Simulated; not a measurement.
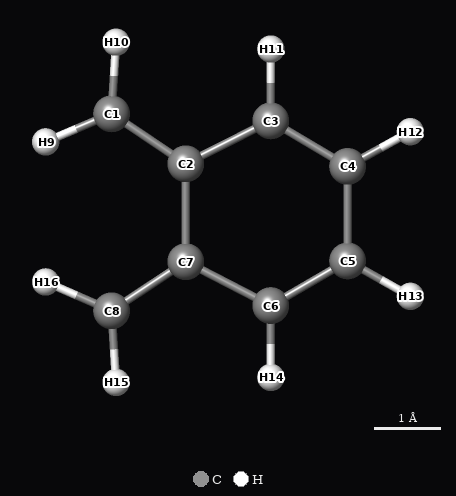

**Figure 1.** The structure as given in the input (ball-and-stick view, seen on its broad side; atoms are numbered from 1 in the order of the input). Bond lengths as drawn: C–C 1.36 to 1.50 Å and C–H 1.10 Å.

# Run report: C8H8, geometry relaxation

System: C8H8.
Method: RKS PBE0-D4/def2-TZVP.

Figures and captions count atoms from 1; the log counts them from 0 in places.

**Input**
```yaml
crystal:
  periodic: [false, false, false]
  atoms:
    - { symbol: C, position_ang: [-0.24638792, 1.76540474, 1.49976868] }
    - { symbol: C, position_ang: [-0.02019816, 0.83027294, 0.52952614] }
    - { symbol: C, position_ang: [0.74509177, 1.20876645, -0.65635877] }
    - { symbol: C, position_ang: [1.00980602, 0.32967308, -1.66637939] }
    - { symbol: C, position_ang: [0.53201416, -1.03653514, -1.59617285] }
    - { symbol: C, position_ang: [-0.18957924, -1.4634447, -0.51910672] }
    - { symbol: C, position_ang: [-0.51473057, -0.58502556, 0.60245719] }
    - { symbol: C, position_ang: [-1.24075416, -1.08360615, 1.64711525] }
    - { symbol: H, position_ang: [-0.81397643, 1.54797939, 2.41598948] }
    - { symbol: H, position_ang: [0.14425865, 2.78776032, 1.38562698] }
    - { symbol: H, position_ang: [1.10879008, 2.24683915, -0.7109044] }
    - { symbol: H, position_ang: [1.58973408, 0.65250655, -2.54454119] }
    - { symbol: H, position_ang: [0.7573528, -1.72855311, -2.42202974] }
    - { symbol: H, position_ang: [-0.55216281, -2.50203, -0.46695172] }
    - { symbol: H, position_ang: [-1.57395269, -2.13230383, 1.63961211] }
    - { symbol: H, position_ang: [-1.51942557, -0.47820414, 2.52159895] }
basis:
  gaussian: { orbitals: def2-TZVP }
hamiltonian:
  xc: pbe0
  dispersion: d4
relax:
  f_tol: 0.004
  max_steps: 150
```

Launch command:
```bash
dft run input.yaml --threads 4 --pin off --max-ram 10240MiB --backend cpu --events-out ev --progress --plain --runs-dir out
```

**Output**
```
The last accepted step is kept in [file] (removed where the run ends without a failure and the disk answers)
Engine: dft, x86_64-unknown-linux-gnu
Functional definition: PBE0
  parameter a = 0.25
  parameter kappa = 0.804
  parameter beta = 0.06672455060314922
  exchange = (1 - a)*pbe_x(kappa = kappa, mu = beta*pi^2/3) + a*exact_x
  correlation = pbe_c(beta = beta)
1792 factors; their error is unknown
mean field evaluation 1: about -8406.5062 eV, gradient 6.5e1 eV
mean field evaluation 2: about -8404.3082 eV, gradient 7.1e1 eV
mean field evaluation 4: about -8417.1931 eV, gradient 5.9e0 eV
mean field evaluation 8: about -8417.2619 eV, gradient 7.2e-1 eV
mean field evaluation 16: about -8417.2627 eV, gradient 1.3e-4 eV
mean field -8417.26266349 eV, -309.3286974577 hartree, gradient 3.0e-5 eV, S^2 0.000000; 0 other end points of the search recorded, 0 dependent functions left out
the calculation of the forces begins
reference -8417.26269874 eV, -309.3286987530 hartree; 28, 28 occupied and 268, 268 virtual orbitals, 1792 factors
relax step   1: F+E_penalty+E_count = -8417.64185580 eV  Δ(F+E_penalty+E_count) = +0.000e0 eV  max|allowed force component| = 5.690e-1 eV/Å  Δτ_max = 0.0000 Å  (32 SCF iters, accepted)
these checks for a lower state are left out or cut short: starts, cluster_reference, orbital_swaps, neighbouring_geometries, increment
1792 factors; their error is unknown
mean field -8417.35857923 eV, -309.3322222963 hartree, gradient 2.0e-5 eV, S^2 0.000000; 0 other end points of the search recorded, 0 dependent functions left out
the calculation of the forces begins
reference -8417.35861423 eV, -309.3322235822 hartree; 28, 28 occupied and 268, 268 virtual orbitals, 1792 factors
relax step   2: F+E_penalty+E_count = -8417.74097023 eV  Δ(F+E_penalty+E_count) = -9.911e-2 eV  max|allowed force component| = 2.215e-1 eV/Å  Δτ_max = 0.0336 Å  (34 SCF iters, accepted)
these checks for a lower state are left out or cut short: starts, cluster_reference, orbital_swaps, neighbouring_geometries, increment
1792 factors; their error is unknown
mean field evaluation 32: about -8417.3642 eV, gradient 1.9e-5 eV
mean field -8417.36418216 eV, -309.3324282000 hartree, gradient 1.9e-5 eV, S^2 0.000000; 0 other end points of the search recorded, 0 dependent functions left out
the calculation of the forces begins
reference -8417.36421707 eV, -309.3324294830 hartree; 28, 28 occupied and 268, 268 virtual orbitals, 1792 factors
relax step   3: F+E_penalty+E_count = -8417.74751347 eV  Δ(F+E_penalty+E_count) = -6.543e-3 eV  max|allowed force component| = 2.977e-2 eV/Å  Δτ_max = 0.0099 Å  (35 SCF iters, accepted)
these checks for a lower state are left out or cut short: starts, cluster_reference, orbital_swaps, neighbouring_geometries, increment
1792 factors; their error is unknown
mean field -8417.36427731 eV, -309.3324316966 hartree, gradient 1.9e-5 eV, S^2 0.000000; 0 other end points of the search recorded, 0 dependent functions left out
the calculation of the forces begins
reference -8417.36431222 eV, -309.3324329798 hartree; 28, 28 occupied and 268, 268 virtual orbitals, 1792 factors
relax step   4: F+E_penalty+E_count = -8417.74756289 eV  Δ(F+E_penalty+E_count) = -4.942e-5 eV  max|allowed force component| = 1.460e-2 eV/Å  Δτ_max = 0.0009 Å  (35 SCF iters, accepted)
these checks for a lower state are left out or cut short: starts, cluster_reference, orbital_swaps, neighbouring_geometries, increment
1792 factors; their error is unknown
mean field -8417.36430811 eV, -309.3324328286 hartree, gradient 1.9e-5 eV, S^2 0.000000; 0 other end points of the search recorded, 0 dependent functions left out
the calculation of the forces begins
reference -8417.36434303 eV, -309.3324341119 hartree; 28, 28 occupied and 268, 268 virtual orbitals, 1792 factors
relax step   5: F+E_penalty+E_count = -8417.74757983 eV  Δ(F+E_penalty+E_count) = -1.694e-5 eV  max|allowed force component| = 1.194e-3 eV/Å  Δτ_max = 0.0010 Å  (34 SCF iters, accepted)
1792 factors; their error is unknown
mean field evaluation 64: about -8417.3643 eV, gradient 7.7e-2 eV
```

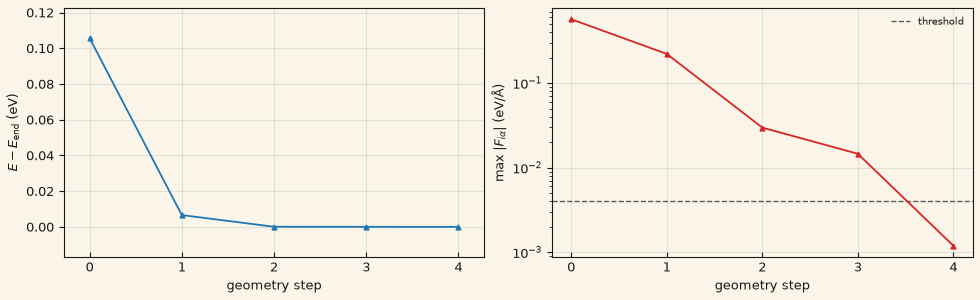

**Figure 2.** Progress of the relaxation, step by step (the first geometry is step 0 here and step 1 in the log).

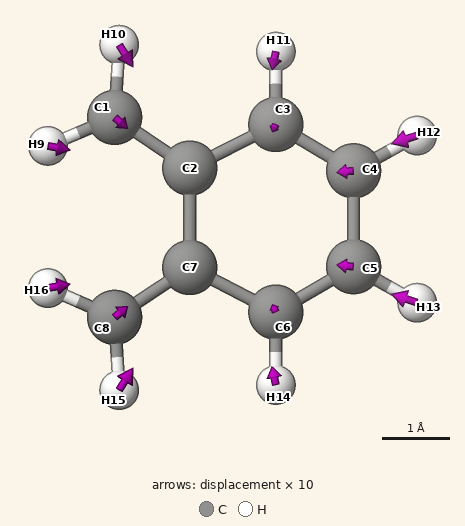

**Figure 3.** The starting structure with the displacements as pink arrows, magnified 10 times (ball-and-stick view, seen on its broad side). The two geometries are laid on each other by the best rigid fit. The largest moves after the best rigid fit, 0.042 Å, are those of H12 and H13. By element the largest moves are H 0.042 Å, C 0.027 Å. Distances before and after: C3–C4 1.365 → 1.342 Å, C1–C2 1.366 → 1.344 Å, C1–H10 1.100 → 1.083 Å, C2–C7 1.501 → 1.487 Å. After 4 geometry steps the energy has fallen by 0.106 eV. Largest force component: 0.57 eV/Å at the start, 0.0012 eV/Å at the end. (Atoms are counted from 1 in the order of the input.)

```
mean field -8417.36430811 eV, -309.3324328286 hartree, gradient 1.9e-5 eV, S^2 0.000000; 1 other end points of the search recorded, 0 dependent functions left out
the calculation of the forces begins
reference -8417.36434303 eV, -309.3324341119 hartree; 28, 28 occupied and 268, 268 virtual orbitals, 1792 factors
Total energy: -8417.74761476 eV, -309.3465190880 hartree
Atom 0 at    -0.243793     1.744992     1.481891 Å, force    -0.000058    -0.000105    -0.000315 eV/Å
Atom 1 at    -0.022049     0.823649     0.528978 Å, force     0.000255    -0.000273    -0.000462 eV/Å
Atom 2 at     0.738949     1.198136    -0.650758 Å, force     0.000812     0.000864    -0.000738 eV/Å
Atom 3 at     0.997905     0.332152    -1.642396 Å, force     0.000075     0.001150     0.000690 eV/Å
Atom 4 at     0.521494    -1.028734    -1.572690 Å, force    -0.000768    -0.000835     0.000722 eV/Å
Atom 5 at    -0.188056    -1.450697    -0.514948 Å, force    -0.000081    -0.001194    -0.000714 eV/Å
Atom 6 at    -0.512049    -0.578782     0.601263 Å, force     0.000227     0.000052    -0.000547 eV/Å
Atom 7 at    -1.225822    -1.071226     1.627963 Å, force    -0.000010     0.000096    -0.000334 eV/Å
Atom 8 at    -0.802168     1.535480     2.384829 Å, force    -0.000468    -0.000267     0.000596 eV/Å
Atom 9 at     0.141603     2.750978     1.368029 Å, force     0.000193     0.000687     0.000014 eV/Å
Atom 10 at     1.097089     2.220655    -0.703877 Å, force    -0.000366    -0.000986     0.000129 eV/Å
Atom 11 at     1.569067     0.647462    -2.508048 Å, force     0.000080     0.000089     0.000083 eV/Å
Atom 12 at     0.744421    -1.708104    -2.387404 Å, force    -0.000134    -0.000065     0.000015 eV/Å
Atom 13 at    -0.545615    -2.473488    -0.463157 Å, force     0.000360     0.000997     0.000042 eV/Å
Atom 14 at    -1.553196    -2.103818     1.618937 Å, force    -0.000155    -0.000692     0.000148 eV/Å
Atom 15 at    -1.501900    -0.479156     2.490639 Å, force     0.000039     0.000482     0.000673 eV/Å
Dipole moment:     0.006446    -0.002958    -0.013691 e Å
```

**Trajectory as extended XYZ (Å, eV, eV/Å), 5 frames, from step=1 to step=5**
```
16
Properties=species:S:1:pos:R:3:forces:R:3 step=1 energy=-8417.64186
C    -0.2464    1.7654    1.4998    0.0935  -0.3875  -0.4027
C    -0.0202    0.8303    0.5295   -0.1335   0.4210   0.4966
C     0.7451    1.2088   -0.6564    0.1965  -0.3130  -0.5497
C     1.0098    0.3297   -1.6664   -0.0692   0.5690   0.4659
C     0.5320   -1.0365   -1.5962   -0.3936  -0.3568   0.5132
C    -0.1896   -1.4634   -0.5191    0.3321   0.0707  -0.5688
C    -0.5147   -0.5850    0.6025   -0.3509  -0.1989   0.5282
C    -1.2408   -1.0836    1.6471    0.3014   0.2064  -0.4332
H    -0.8140    1.5480    2.4160    0.3121   0.1155  -0.5063
H     0.1443    2.7878    1.3856   -0.2034  -0.5537   0.0471
H     1.1088    2.2468   -0.7109   -0.1864  -0.5404   0.0225
H     1.5897    0.6525   -2.5445   -0.3049  -0.1569   0.4704
H     0.7574   -1.7286   -2.4220   -0.1271   0.3549   0.4436
H    -0.5522   -2.5020   -0.4670    0.1913   0.5382  -0.0327
H    -1.5740   -2.1323    1.6396    0.1861   0.5616  -0.0105
H    -1.5194   -0.4782    2.5216    0.1558  -0.3300  -0.4837
16
Properties=species:S:1:pos:R:3:forces:R:3 step=2 energy=-8417.74097
C    -0.2441    1.7498    1.4860    0.0231  -0.1071  -0.1051
C    -0.0213    0.8252    0.5287   -0.0546   0.1098   0.1630
C     0.7397    1.2011   -0.6511    0.0789  -0.0950  -0.2008
C     0.9999    0.3309   -1.6472    0.0046   0.2215   0.1223
C     0.5240   -1.0296   -1.5774   -0.1297  -0.1641   0.1424
C    -0.1887   -1.4537   -0.5148    0.1135   0.0067  -0.2064
C    -0.5126   -0.5805    0.6011   -0.1037  -0.0373   0.1717
C    -1.2295   -1.0742    1.6322    0.0807   0.0595  -0.1140
H    -0.8047    1.5366    2.3918    0.0806   0.0400  -0.1246
H     0.1431    2.7596    1.3713   -0.0571  -0.1416   0.0206
H     1.1000    2.2271   -0.7068   -0.0531  -0.1413   0.0148
H     1.5735    0.6500   -2.5153   -0.0805  -0.0502   0.1179
H     0.7465   -1.7136   -2.3940   -0.0275   0.0997   0.1105
H    -0.5464   -2.4809   -0.4648    0.0462   0.1444  -0.0002
H    -1.5579   -2.1109    1.6226    0.0445   0.1474   0.0059
H    -1.5056   -0.4775    2.4970    0.0340  -0.0926  -0.1179
16
Properties=species:S:1:pos:R:3:forces:R:3 step=3 energy=-8417.74751
C    -0.2437    1.7446    1.4822    0.0010  -0.0086  -0.0101
C    -0.0220    0.8237    0.5288   -0.0059  -0.0028   0.0140
C     0.7386    1.1981   -0.6505    0.0066  -0.0081  -0.0186
C     0.9975    0.3319   -1.6420    0.0089   0.0298   0.0021
C     0.5216   -1.0283   -1.5723   -0.0121  -0.0283   0.0047
C    -0.1880   -1.4505   -0.5145    0.0108   0.0001  -0.0184
C    -0.5119   -0.5789    0.6011   -0.0060   0.0083   0.0116
C    -1.2260   -1.0708    1.6279    0.0077   0.0046  -0.0098
H    -0.8018    1.5339    2.3847   -0.0022   0.0048   0.0070
H     0.1415    2.7504    1.3678    0.0007   0.0078   0.0046
H     1.0974    2.2201   -0.7052   -0.0018   0.0075   0.0069
H     1.5686    0.6488   -2.5070    0.0020  -0.0067  -0.0066
H     0.7438   -1.7089   -2.3860    0.0047   0.0036  -0.0076
H    -0.5448   -2.4735   -0.4643   -0.0051  -0.0043   0.0078
H    -1.5529   -2.1034    1.6187   -0.0050  -0.0058   0.0049
H    -1.5018   -0.4778    2.4898   -0.0044  -0.0018   0.0074
16
Properties=species:S:1:pos:R:3:forces:R:3 step=4 energy=-8417.74756
C    -0.2438    1.7449    1.4821    0.0030  -0.0051  -0.0049
C    -0.0220    0.8237    0.5290   -0.0051  -0.0008   0.0048
C     0.7386    1.1982   -0.6507    0.0046  -0.0047  -0.0094
C     0.9977    0.3320   -1.6423    0.0026   0.0146   0.0030
C     0.5216   -1.0286   -1.5726   -0.0063  -0.0129   0.0047
C    -0.1879   -1.4507   -0.5147    0.0048   0.0004  -0.0104
C    -0.5121   -0.5788    0.6012   -0.0003   0.0033   0.0061
C    -1.2261   -1.0710    1.6280    0.0034   0.0023  -0.0063
H    -0.8019    1.5347    2.3850   -0.0008   0.0027   0.0022
H     0.1420    2.7507    1.3682   -0.0012   0.0025   0.0021
H     1.0970    2.2205   -0.7048   -0.0013   0.0022   0.0044
H     1.5690    0.6483   -2.5075   -0.0002  -0.0044  -0.0029
H     0.7440   -1.7087   -2.3867    0.0030   0.0031  -0.0030
H    -0.5448   -2.4737   -0.4637   -0.0028  -0.0003   0.0042
H    -1.5534   -2.1036    1.6187   -0.0015  -0.0013   0.0028
H    -1.5020   -0.4785    2.4903   -0.0019  -0.0015   0.0026
16
Properties=species:S:1:pos:R:3:forces:R:3 step=5 energy=-8417.74758
C    -0.2438    1.7450    1.4819   -0.0001  -0.0001  -0.0003
C    -0.0220    0.8236    0.5290    0.0003  -0.0003  -0.0005
C     0.7389    1.1981   -0.6508    0.0008   0.0009  -0.0007
C     0.9979    0.3322   -1.6424    0.0001   0.0011   0.0007
C     0.5215   -1.0287   -1.5727   -0.0008  -0.0008   0.0007
C    -0.1881   -1.4507   -0.5149   -0.0001  -0.0012  -0.0007
C    -0.5120   -0.5788    0.6013    0.0002   0.0001  -0.0005
C    -1.2258   -1.0712    1.6280    0.0000   0.0001  -0.0003
H    -0.8022    1.5355    2.3848   -0.0005  -0.0003   0.0006
H     0.1416    2.7510    1.3680    0.0002   0.0007   0.0000
H     1.0971    2.2207   -0.7039   -0.0004  -0.0010   0.0001
H     1.5691    0.6475   -2.5080    0.0001   0.0001   0.0001
H     0.7444   -1.7081   -2.3874   -0.0001  -0.0001   0.0000
H    -0.5456   -2.4735   -0.4632    0.0004   0.0010   0.0000
H    -1.5532   -2.1038    1.6189   -0.0002  -0.0007   0.0001
H    -1.5019   -0.4792    2.4906    0.0000   0.0005   0.0007
```

**Summary**

| quantity | value |
| --- | --- |
| outcome | converged |
| total energy | −8417.7476 eV |
| mean-field energy | −8417.3643 eV |
| SCF solution under orbital rotations | stable |
| largest force (length of the vector) at the end | 0.001 eV/Å |
| hardware | 4 threads of Intel Xeon @ 2.50GHz (Skylake/Cascade Lake), 189 GiB of memory available, shared host |
| wall time | 1.8 min (CPU time 6.3 min) |
| peak memory | 1.1 GiB |
